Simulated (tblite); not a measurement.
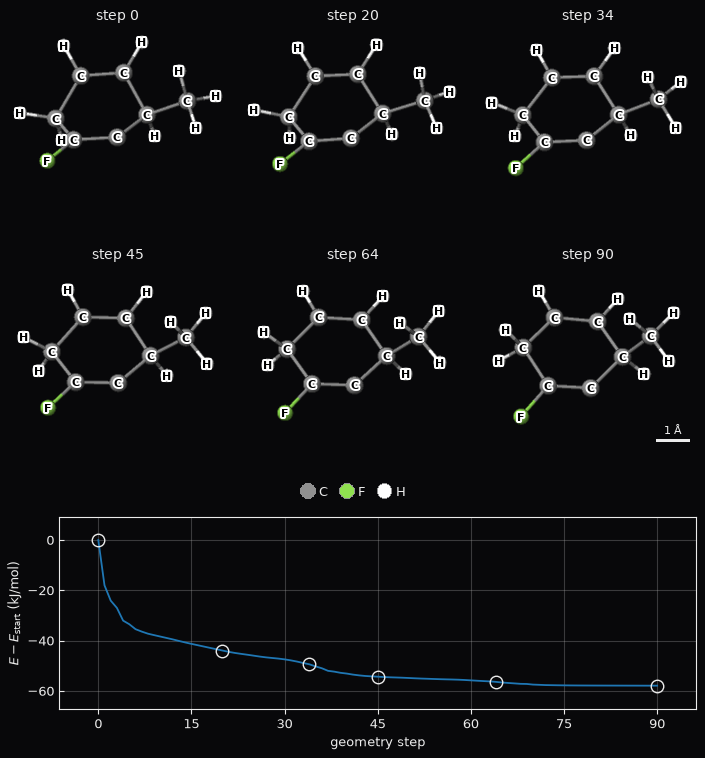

Frames of a relaxation of C7H8F (multiplicity 2), marked on the history of the run. Style: ball-and-stick. Shown at a tilt.

These are results of GFN2-xTB geometry optimisation, gas phase (tblite 0.8.0), not measurements. 

Question: What happens along the run?

Answer: After 90 geometry steps the energy has fallen by 57.9 kJ/mol. The largest move after the best rigid fit is that of an H atom, 1.39 Å. Largest moves by element: H 1.39 Å, F 0.80 Å, C 0.60 Å. Near-neighbour distances that change, for instance: C–C 1.352 → 1.297 Å, C–C 1.486 → 1.518 Å, C–C 1.490 → 1.463 Å, C–H 1.075 → 1.099 Å. Among the angles between lasting bonds that change: F–C–C 122.9° → 112.9°, C–C–C 116.2° → 124.3°, C–C–C 120.8° → 128.7°. Groups turn about C–C by about 25°. The run took 0.4 s on 1 thread of Arm Neoverse V2, with other jobs on the host. From step 0 to 20: an H atom moves most (0.25 Å), energy −43.9 kJ/mol. From step 20 to 34: H atoms move most (0.35 Å), energy −5.47 kJ/mol. From step 34 to 45: an H atom moves most (0.34 Å), energy −4.92 kJ/mol. From step 45 to 64: an H atom moves most (0.34 Å), energy −2.05 kJ/mol. From step 64 to 90: an H atom moves most (0.30 Å), energy −1.52 kJ/mol.

```json
{"step": "0", "E − E(0), kJ/mol": "0.00"}
{"step": "1", "E − E(0), kJ/mol": "-18.00"}
{"step": "2", "E − E(0), kJ/mol": "-24.08"}
{"step": "3", "E − E(0), kJ/mol": "-26.97"}
{"step": "4", "E − E(0), kJ/mol": "-32.03"}
{"step": "5", "E − E(0), kJ/mol": "-33.47"}
{"step": "6", "E − E(0), kJ/mol": "-35.43"}
{"step": "7", "E − E(0), kJ/mol": "-36.39"}
{"step": "8", "E − E(0), kJ/mol": "-37.22"}
{"step": "9", "E − E(0), kJ/mol": "-37.80"}
{"step": "10", "E − E(0), kJ/mol": "-38.36"}
{"step": "14", "E − E(0), kJ/mol": "-40.70"}
{"step": "18", "E − E(0), kJ/mol": "-42.86"}
{"step": "23", "E − E(0), kJ/mol": "-45.24"}
{"step": "27", "E − E(0), kJ/mol": "-46.63"}
{"step": "31", "E − E(0), kJ/mol": "-47.82"}
{"step": "35", "E − E(0), kJ/mol": "-50.23"}
{"step": "39", "E − E(0), kJ/mol": "-52.77"}
{"step": "44", "E − E(0), kJ/mol": "-54.18"}
{"step": "48", "E − E(0), kJ/mol": "-54.64"}
{"step": "52", "E − E(0), kJ/mol": "-55.05"}
{"step": "56", "E − E(0), kJ/mol": "-55.37"}
{"step": "61", "E − E(0), kJ/mol": "-55.92"}
{"step": "65", "E − E(0), kJ/mol": "-56.62"}
{"step": "69", "E − E(0), kJ/mol": "-57.20"}
{"step": "73", "E − E(0), kJ/mol": "-57.69"}
{"step": "77", "E − E(0), kJ/mol": "-57.80"}
{"step": "82", "E − E(0), kJ/mol": "-57.85"}
{"step": "86", "E − E(0), kJ/mol": "-57.87"}
{"step": "90", "E − E(0), kJ/mol": "-57.88"}
```
